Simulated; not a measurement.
Molecular dynamics of GeH5SCl (part 1 of 3)

System: GeH5SCl.
Method: RKS PBE/def2-SVP.

It belongs to a series of runs on one base structure; here: dynamics from the highest image of the converged band. Figures and captions count atoms from 1; the log counts them from 0 in places.

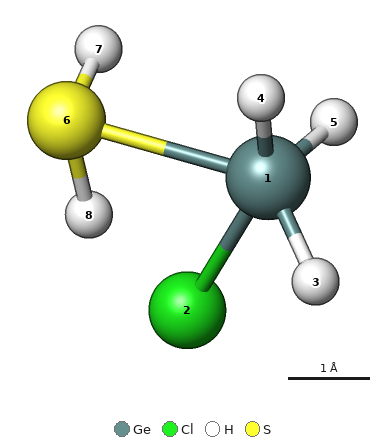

Figure 1. The starting structure (ball-and-stick view, seen at a tilt; atoms are numbered from 1 in the order of the input). Sticks mark near contacts.

## Input file
```yaml
crystal:
  periodic: [false, false, false]
  atoms:
    - { symbol: Ge, position_ang: [-0.178088, 0.045229, -0.159366] }
    - { symbol: Cl, position_ang: [-0.00077, -0.795222, 2.296671] }
    - { symbol: H, position_ang: [1.229797, 0.620747, 0.133411] }
    - { symbol: H, position_ang: [-0.745898, 0.971018, -1.289287] }
    - { symbol: H, position_ang: [-0.253026, -1.413837, -0.663371] }
    - { symbol: S, position_ang: [-2.497956, 0.520192, 1.010905] }
    - { symbol: H, position_ang: [-2.981495, -0.669567, 0.553556] }
    - { symbol: H, position_ang: [-1.622663, -0.151362, 2.019381] }
basis:
  gaussian: { orbitals: def2-SVP }
hamiltonian:
  xc: pbe
md:
  timestep: 0.5
  n_steps: 200
  ensemble: nve
  temperature: 300.0
  initial_velocities: maxwell_boltzmann
  seed: 6023
```

Command:
```bash
dft run input.yaml --threads 2 --pin off --max-ram 3072MiB --backend cpu --events-out ev --progress --plain --runs-dir out
```

## The program's output
```
Engine: dft, x86_64-unknown-linux-gnu
Functional definition: PBE
  parameter kappa = 0.804
  parameter beta = 0.06672455060314922
  exchange = pbe_x(kappa = kappa, mu = beta*pi^2/3)
  correlation = pbe_c(beta = beta)
1041 factors; their error is unknown
mean field evaluation 1: about -79922.8785 eV, gradient 2.6e1 eV
mean field evaluation 2: about -79921.2326 eV, gradient 3.7e1 eV
mean field evaluation 4: about -79924.1038 eV, gradient 2.9e0 eV
mean field evaluation 8: about -79924.1275 eV, gradient 4.5e-2 eV
mean field evaluation 16: about -79924.0635 eV, gradient 3.5e-5 eV
mean field -79924.06350177 eV, -2937.1551592139 hartree, gradient 3.5e-5 eV, S^2 0.000000; 0 other end points of the search recorded, 0 dependent functions left out
the calculation of the forces begins
reference -79924.06353357 eV, -2937.1551603828 hartree; 35, 35 occupied and 58, 58 virtual orbitals, 1041 factors
md step     0: t =     0.00 fs  T =   300.0 K  F+E_penalty+E_count = -79924.06350177 eV  E_kin = 0.232668 eV  conserved = -79923.83083377 eV  (24 SCF iters)
these checks for a lower state are left out or cut short: starts, cluster_reference, orbital_swaps, neighbouring_geometries, increment
1041 factors; their error is unknown
mean field -79924.06098814 eV, -2937.1550668399 hartree, gradient 4.4e-5 eV, S^2 0.000000; 0 other end points of the search recorded, 0 dependent functions left out
the calculation of the forces begins
reference -79924.06101993 eV, -2937.1550680081 hartree; 35, 35 occupied and 58, 58 virtual orbitals, 1041 factors
md step     1: t =     0.50 fs  T =   296.8 K  F+E_penalty+E_count = -79924.06098814 eV  E_kin = 0.230176 eV  conserved = -79923.83081243 eV  (25 SCF iters)
[... from here on the SCF iterations and repeated set-up lines of each step are left out, up to the last step ...]
md step     2: t =     1.00 fs  T =   287.9 K  F+E_penalty+E_count = -79924.05408579 eV  E_kin = 0.223322 eV  conserved = -79923.83076342 eV  (24 SCF iters)
md step     3: t =     1.50 fs  T =   274.5 K  F+E_penalty+E_count = -79924.04355000 eV  E_kin = 0.212857 eV  conserved = -79923.83069255 eV  (25 SCF iters)
md step     4: t =     2.00 fs  T =   257.7 K  F+E_penalty+E_count = -79924.03048543 eV  E_kin = 0.199877 eV  conserved = -79923.83060838 eV  (25 SCF iters)
md step     5: t =     2.50 fs  T =   239.4 K  F+E_penalty+E_count = -79924.01620577 eV  E_kin = 0.185684 eV  conserved = -79923.83052207 eV  (25 SCF iters)
md step     6: t =     3.00 fs  T =   221.3 K  F+E_penalty+E_count = -79924.00205908 eV  E_kin = 0.171614 eV  conserved = -79923.83044497 eV  (25 SCF iters)
md step     7: t =     3.50 fs  T =   204.8 K  F+E_penalty+E_count = -79923.98924712 eV  E_kin = 0.158860 eV  conserved = -79923.83038752 eV  (25 SCF iters)
md step     8: t =     4.00 fs  T =   191.2 K  F+E_penalty+E_count = -79923.97866502 eV  E_kin = 0.148308 eV  conserved = -79923.83035663 eV  (25 SCF iters)
md step     9: t =     4.50 fs  T =   181.1 K  F+E_penalty+E_count = -79923.97079313 eV  E_kin = 0.140439 eV  conserved = -79923.83035441 eV  (25 SCF iters)
md step    10: t =     5.00 fs  T =   174.4 K  F+E_penalty+E_count = -79923.96566062 eV  E_kin = 0.135282 eV  conserved = -79923.83037846 eV  (25 SCF iters)
md step    11: t =     5.50 fs  T =   170.8 K  F+E_penalty+E_count = -79923.96288412 eV  E_kin = 0.132462 eV  conserved = -79923.83042211 eV  (25 SCF iters)
md step    12: t =     6.00 fs  T =   169.3 K  F+E_penalty+E_count = -79923.96177162 eV  E_kin = 0.131295 eV  conserved = -79923.83047627 eV  (25 SCF iters)
md step    13: t =     6.50 fs  T =   168.8 K  F+E_penalty+E_count = -79923.96146577 eV  E_kin = 0.130935 eV  conserved = -79923.83053069 eV  (25 SCF iters)
md step    14: t =     7.00 fs  T =   168.3 K  F+E_penalty+E_count = -79923.96110049 eV  E_kin = 0.130524 eV  conserved = -79923.83057641 eV  (24 SCF iters)
md step    15: t =     7.50 fs  T =   166.8 K  F+E_penalty+E_count = -79923.95994342 eV  E_kin = 0.129337 eV  conserved = -79923.83060675 eV  (24 SCF iters)
md step    16: t =     8.00 fs  T =   163.6 K  F+E_penalty+E_count = -79923.95750710 eV  E_kin = 0.126889 eV  conserved = -79923.83061774 eV  (25 SCF iters)
md step    17: t =     8.50 fs  T =   158.6 K  F+E_penalty+E_count = -79923.95361822 eV  E_kin = 0.123011 eV  conserved = -79923.83060728 eV  (25 SCF iters)
md step    18: t =     9.00 fs  T =   152.0 K  F+E_penalty+E_count = -79923.94844449 eV  E_kin = 0.117868 eV  conserved = -79923.83057685 eV  (25 SCF iters)
md step    19: t =     9.50 fs  T =   144.3 K  F+E_penalty+E_count = -79923.94247218 eV  E_kin = 0.111942 eV  conserved = -79923.83053033 eV  (25 SCF iters)
md step    20: t =    10.00 fs  T =   136.6 K  F+E_penalty+E_count = -79923.93644065 eV  E_kin = 0.105966 eV  conserved = -79923.83047492 eV  (25 SCF iters)
md step    21: t =    10.50 fs  T =   130.0 K  F+E_penalty+E_count = -79923.93123337 eV  E_kin = 0.100814 eV  conserved = -79923.83041892 eV  (26 SCF iters)
md step    22: t =    11.00 fs  T =   125.5 K  F+E_penalty+E_count = -79923.92774281 eV  E_kin = 0.097370 eV  conserved = -79923.83037274 eV  (26 SCF iters)
md step    23: t =    11.50 fs  T =   124.3 K  F+E_penalty+E_count = -79923.92671754 eV  E_kin = 0.096375 eV  conserved = -79923.83034285 eV  (25 SCF iters)
md step    24: t =    12.00 fs  T =   126.7 K  F+E_penalty+E_count = -79923.92863370 eV  E_kin = 0.098297 eV  conserved = -79923.83033620 eV  (26 SCF iters)
md step    25: t =    12.50 fs  T =   133.1 K  F+E_penalty+E_count = -79923.93359682 eV  E_kin = 0.103242 eV  conserved = -79923.83035507 eV  (26 SCF iters)
md step    26: t =    13.00 fs  T =   143.0 K  F+E_penalty+E_count = -79923.94130930 eV  E_kin = 0.110912 eV  conserved = -79923.83039707 eV  (26 SCF iters)
md step    27: t =    13.50 fs  T =   155.6 K  F+E_penalty+E_count = -79923.95110539 eV  E_kin = 0.120650 eV  conserved = -79923.83045502 eV  (26 SCF iters)
md step    28: t =    14.00 fs  T =   169.6 K  F+E_penalty+E_count = -79923.96205234 eV  E_kin = 0.131530 eV  conserved = -79923.83052215 eV  (24 SCF iters)
md step    29: t =    14.50 fs  T =   183.7 K  F+E_penalty+E_count = -79923.97308294 eV  E_kin = 0.142495 eV  conserved = -79923.83058770 eV  (24 SCF iters)
md step    30: t =    15.00 fs  T =   196.6 K  F+E_penalty+E_count = -79923.98315335 eV  E_kin = 0.152511 eV  conserved = -79923.83064281 eV  (25 SCF iters)
md step    31: t =    15.50 fs  T =   207.2 K  F+E_penalty+E_count = -79923.99138500 eV  E_kin = 0.160705 eV  conserved = -79923.83068010 eV  (24 SCF iters)
md step    32: t =    16.00 fs  T =   214.7 K  F+E_penalty+E_count = -79923.99717982 eV  E_kin = 0.166485 eV  conserved = -79923.83069502 eV  (25 SCF iters)
md step    33: t =    16.50 fs  T =   218.7 K  F+E_penalty+E_count = -79924.00029354 eV  E_kin = 0.169608 eV  conserved = -79923.83068579 eV  (25 SCF iters)
md step    34: t =    17.00 fs  T =   219.5 K  F+E_penalty+E_count = -79924.00086407 eV  E_kin = 0.170210 eV  conserved = -79923.83065424 eV  (24 SCF iters)
md step    35: t =    17.50 fs  T =   217.6 K  F+E_penalty+E_count = -79923.99938908 eV  E_kin = 0.168785 eV  conserved = -79923.83060389 eV  (24 SCF iters)
md step    36: t =    18.00 fs  T =   214.2 K  F+E_penalty+E_count = -79923.99666035 eV  E_kin = 0.166118 eV  conserved = -79923.83054186 eV  (24 SCF iters)
md step    37: t =    18.50 fs  T =   210.4 K  F+E_penalty+E_count = -79923.99365202 eV  E_kin = 0.163175 eV  conserved = -79923.83047730 eV  (25 SCF iters)
md step    38: t =    19.00 fs  T =   207.5 K  F+E_penalty+E_count = -79923.99137747 eV  E_kin = 0.160957 eV  conserved = -79923.83042035 eV  (25 SCF iters)
md step    39: t =    19.50 fs  T =   206.8 K  F+E_penalty+E_count = -79923.99073124 eV  E_kin = 0.160351 eV  conserved = -79923.83037984 eV  (26 SCF iters)
md step    40: t =    20.00 fs  T =   208.9 K  F+E_penalty+E_count = -79923.99234491 eV  E_kin = 0.161982 eV  conserved = -79923.83036299 eV  (25 SCF iters)
md step    41: t =    20.50 fs  T =   214.2 K  F+E_penalty+E_count = -79923.99647957 eV  E_kin = 0.166107 eV  conserved = -79923.83037252 eV  (24 SCF iters)
md step    42: t =    21.00 fs  T =   222.5 K  F+E_penalty+E_count = -79924.00298313 eV  E_kin = 0.172577 eV  conserved = -79923.83040652 eV  (25 SCF iters)
md step    43: t =    21.50 fs  T =   233.2 K  F+E_penalty+E_count = -79924.01131965 eV  E_kin = 0.180861 eV  conserved = -79923.83045890 eV  (24 SCF iters)
md step    44: t =    22.00 fs  T =   245.2 K  F+E_penalty+E_count = -79924.02066572 eV  E_kin = 0.190145 eV  conserved = -79923.83052081 eV  (25 SCF iters)
md step    45: t =    22.50 fs  T =   257.2 K  F+E_penalty+E_count = -79924.03005183 eV  E_kin = 0.199471 eV  conserved = -79923.83058119 eV  (25 SCF iters)
md step    46: t =    23.00 fs  T =   268.1 K  F+E_penalty+E_count = -79924.03852581 eV  E_kin = 0.207895 eV  conserved = -79923.83063091 eV  (25 SCF iters)
md step    47: t =    23.50 fs  T =   276.8 K  F+E_penalty+E_count = -79924.04530301 eV  E_kin = 0.214640 eV  conserved = -79923.83066265 eV  (25 SCF iters)
md step    48: t =    24.00 fs  T =   282.7 K  F+E_penalty+E_count = -79924.04988616 eV  E_kin = 0.219215 eV  conserved = -79923.83067162 eV  (24 SCF iters)
md step    49: t =    24.50 fs  T =   285.6 K  F+E_penalty+E_count = -79924.05213993 eV  E_kin = 0.221484 eV  conserved = -79923.83065622 eV  (25 SCF iters)
md step    50: t =    25.00 fs  T =   285.9 K  F+E_penalty+E_count = -79924.05231330 eV  E_kin = 0.221695 eV  conserved = -79923.83061863 eV  (25 SCF iters)
md step    51: t =    25.50 fs  T =   284.2 K  F+E_penalty+E_count = -79924.05100709 eV  E_kin = 0.220443 eV  conserved = -79923.83056397 eV  (25 SCF iters)
md step    52: t =    26.00 fs  T =   281.9 K  F+E_penalty+E_count = -79924.04909247 eV  E_kin = 0.218593 eV  conserved = -79923.83049984 eV  (25 SCF iters)
md step    53: t =    26.50 fs  T =   280.0 K  F+E_penalty+E_count = -79924.04759029 eV  E_kin = 0.217154 eV  conserved = -79923.83043659 eV  (25 SCF iters)
md step    54: t =    27.00 fs  T =   280.0 K  F+E_penalty+E_count = -79924.04752070 eV  E_kin = 0.217139 eV  conserved = -79923.83038151 eV  (25 SCF iters)
md step    55: t =    27.50 fs  T =   282.9 K  F+E_penalty+E_count = -79924.04976054 eV  E_kin = 0.219417 eV  conserved = -79923.83034348 eV  (26 SCF iters)
md step    56: t =    28.00 fs  T =   289.6 K  F+E_penalty+E_count = -79924.05491294 eV  E_kin = 0.224585 eV  conserved = -79923.83032807 eV  (25 SCF iters)
md step    57: t =    28.50 fs  T =   300.3 K  F+E_penalty+E_count = -79924.06322428 eV  E_kin = 0.232888 eV  conserved = -79923.83033670 eV  (25 SCF iters)
md step    58: t =    29.00 fs  T =   314.9 K  F+E_penalty+E_count = -79924.07455900 eV  E_kin = 0.244192 eV  conserved = -79923.83036709 eV  (25 SCF iters)
md step    59: t =    29.50 fs  T =   332.7 K  F+E_penalty+E_count = -79924.08843314 eV  E_kin = 0.258019 eV  conserved = -79923.83041399 eV  (24 SCF iters)
md step    60: t =    30.00 fs  T =   352.8 K  F+E_penalty+E_count = -79924.10409722 eV  E_kin = 0.273627 eV  conserved = -79923.83047050 eV  (25 SCF iters)
md step    61: t =    30.50 fs  T =   374.1 K  F+E_penalty+E_count = -79924.12064858 eV  E_kin = 0.290121 eV  conserved = -79923.83052770 eV  (25 SCF iters)
md step    62: t =    31.00 fs  T =   395.3 K  F+E_penalty+E_count = -79924.13716091 eV  E_kin = 0.306581 eV  conserved = -79923.83058010 eV  (24 SCF iters)
md step    63: t =    31.50 fs  T =   415.4 K  F+E_penalty+E_count = -79924.15279708 eV  E_kin = 0.322176 eV  conserved = -79923.83062067 eV  (24 SCF iters)
md step    64: t =    32.00 fs  T =   433.6 K  F+E_penalty+E_count = -79924.16691213 eV  E_kin = 0.336267 eV  conserved = -79923.83064474 eV  (24 SCF iters)
md step    65: t =    32.50 fs  T =   449.3 K  F+E_penalty+E_count = -79924.17912702 eV  E_kin = 0.348477 eV  conserved = -79923.83064982 eV  (24 SCF iters)
md step    66: t =    33.00 fs  T =   462.6 K  F+E_penalty+E_count = -79924.18937261 eV  E_kin = 0.358738 eV  conserved = -79923.83063469 eV  (24 SCF iters)
md step    67: t =    33.50 fs  T =   473.6 K  F+E_penalty+E_count = -79924.19790407 eV  E_kin = 0.367303 eV  conserved = -79923.83060059 eV  (24 SCF iters)
md step    68: t =    34.00 fs  T =   483.2 K  F+E_penalty+E_count = -79924.20527903 eV  E_kin = 0.374728 eV  conserved = -79923.83055123 eV  (24 SCF iters)
md step    69: t =    34.50 fs  T =   492.3 K  F+E_penalty+E_count = -79924.21229743 eV  E_kin = 0.381805 eV  conserved = -79923.83049271 eV  (24 SCF iters)
md step    70: t =    35.00 fs  T =   502.2 K  F+E_penalty+E_count = -79924.21990238 eV  E_kin = 0.389469 eV  conserved = -79923.83043330 eV  (24 SCF iters)
md step    71: t =    35.50 fs  T =   514.0 K  F+E_penalty+E_count = -79924.22904714 eV  E_kin = 0.398665 eV  conserved = -79923.83038226 eV  (24 SCF iters)
md step    72: t =    36.00 fs  T =   528.9 K  F+E_penalty+E_count = -79924.24054477 eV  E_kin = 0.410196 eV  conserved = -79923.83034890 eV  (24 SCF iters)
md step    73: t =    36.50 fs  T =   547.5 K  F+E_penalty+E_count = -79924.25492333 eV  E_kin = 0.424583 eV  conserved = -79923.83034018 eV  (24 SCF iters)
md step    74: t =    37.00 fs  T =   569.9 K  F+E_penalty+E_count = -79924.27231819 eV  E_kin = 0.441959 eV  conserved = -79923.83035899 eV  (24 SCF iters)
md step    75: t =    37.50 fs  T =   595.7 K  F+E_penalty+E_count = -79924.29242790 eV  E_kin = 0.462025 eV  conserved = -79923.83040326 eV  (24 SCF iters)
md step    76: t =    38.00 fs  T =   624.2 K  F+E_penalty+E_count = -79924.31454737 eV  E_kin = 0.484081 eV  conserved = -79923.83046613 eV  (24 SCF iters)
md step    77: t =    38.50 fs  T =   653.9 K  F+E_penalty+E_count = -79924.33767577 eV  E_kin = 0.507138 eV  conserved = -79923.83053729 eV  (24 SCF iters)
md step    78: t =    39.00 fs  T =   683.5 K  F+E_penalty+E_count = -79924.36067798 eV  E_kin = 0.530073 eV  conserved = -79923.83060506 eV  (24 SCF iters)
md step    79: t =    39.50 fs  T =   711.5 K  F+E_penalty+E_count = -79924.38246808 eV  E_kin = 0.551810 eV  conserved = -79923.83065857 eV  (24 SCF iters)
md step    80: t =    40.00 fs  T =   736.9 K  F+E_penalty+E_count = -79924.40218095 eV  E_kin = 0.571491 eV  conserved = -79923.83068976 eV  (24 SCF iters)
md step    81: t =    40.50 fs  T =   758.9 K  F+E_penalty+E_count = -79924.41930221 eV  E_kin = 0.588608 eV  conserved = -79923.83069417 eV  (25 SCF iters)
md step    82: t =    41.00 fs  T =   777.6 K  F+E_penalty+E_count = -79924.43373865 eV  E_kin = 0.603067 eV  conserved = -79923.83067179 eV  (24 SCF iters)
md step    83: t =    41.50 fs  T =   793.2 K  F+E_penalty+E_count = -79924.44581969 eV  E_kin = 0.615193 eV  conserved = -79923.83062686 eV  (24 SCF iters)
md step    84: t =    42.00 fs  T =   806.7 K  F+E_penalty+E_count = -79924.45623225 eV  E_kin = 0.625665 eV  conserved = -79923.83056702 eV  (24 SCF iters)
md step    85: t =    42.50 fs  T =   819.3 K  F+E_penalty+E_count = -79924.46590091 eV  E_kin = 0.635399 eV  conserved = -79923.83050231 eV  (24 SCF iters)
md step    86: t =    43.00 fs  T =   832.2 K  F+E_penalty+E_count = -79924.47583254 eV  E_kin = 0.645389 eV  conserved = -79923.83044315 eV  (24 SCF iters)
md step    87: t =    43.50 fs  T =   846.6 K  F+E_penalty+E_count = -79924.48695240 eV  E_kin = 0.656554 eV  conserved = -79923.83039877 eV  (24 SCF iters)
md step    88: t =    44.00 fs  T =   863.4 K  F+E_penalty+E_count = -79924.49996066 eV  E_kin = 0.669584 eV  conserved = -79923.83037688 eV  (24 SCF iters)
md step    89: t =    44.50 fs  T =   883.0 K  F+E_penalty+E_count = -79924.51522651 eV  E_kin = 0.684849 eV  conserved = -79923.83037739 eV  (24 SCF iters)
md step    90: t =    45.00 fs  T =   905.6 K  F+E_penalty+E_count = -79924.53275476 eV  E_kin = 0.702355 eV  conserved = -79923.83040017 eV  (24 SCF iters)
```

The PBE/def2-SVP dynamics run behind this (8 atoms in its input) took 3.2 min on 2 threads of AMD EPYC 7R43 (Zen 3), with a peak memory of 0.15 GiB. The host was shared, and the program was a development build.
